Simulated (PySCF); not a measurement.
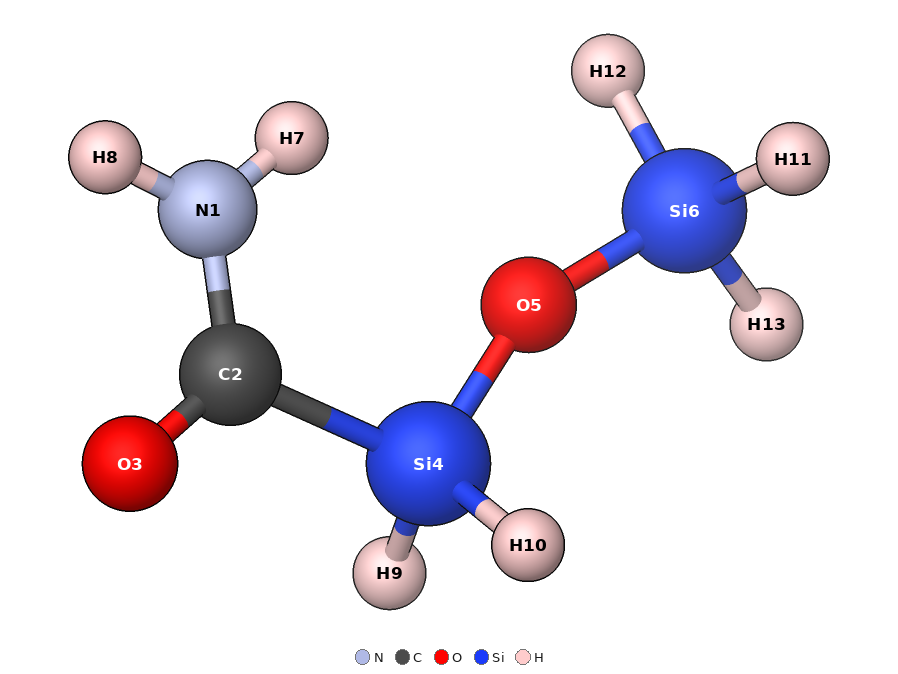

Computed geometry: GFN2-xTB optimisation. No frequency run is at hand to confirm it as a minimum. Properties computed with B3LYP/pcJ-1 indirect spin-spin coupling, non-relativistic, gas phase (PySCF 2.14.0). Isotopes: 13C, 1H, 15N, 17O, 29Si.

Give the spin–spin coupling constants of these pairs, with the number of bonds between them: N1/C2, N1/H7, N1/H8, O3/Si4, N1/H9.

```csv
pair,bonds apart,J (Hz)
"N1, C2",1,−9.4
"N1, H7",1,−95.2
"N1, H8",1,−93.7
"O3, Si4",2,9.5
"N1, H9",3,−0.9
```

The geometry is semi-empirical. Around Si such bond lengths and angles can be off by a tenth of an ångström or more and by several degrees, and values that hang on the shape move with them.

Run time: the B3LYP/pcJ-1 indirect spin-spin coupling run behind this (13 atoms in its input) needed 91 s of wall time on one thread of Arm Neoverse N1, with a peak memory of 0.99 GiB. The host was shared with other jobs.
